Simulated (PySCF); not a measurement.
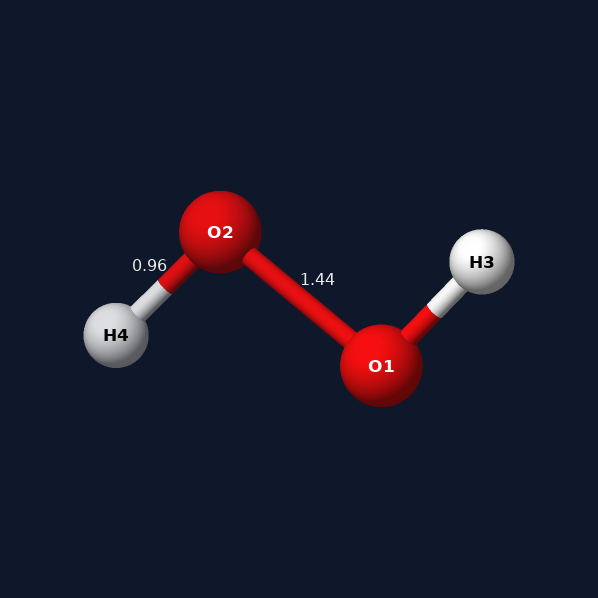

Bond lengths are marked in Å; every bond is drawn as one stick. The computed structure is the end point of a PBE0-D3(BJ)/def2-TZVP optimisation. No frequency run is at hand to confirm it as a minimum.

**Assign a bond order to each marked bond.**

O1–O2 single; O2–H4 single.

**Write the SMILES.**

OO

Run time: the PBE0-D3(BJ)/def2-TZVP geometry optimisation behind this (4 atoms in its input) took 5.9 s (wall time) on one thread of AMD EPYC 7R43, with a peak memory of 0.32 GiB. The host was shared with other jobs.
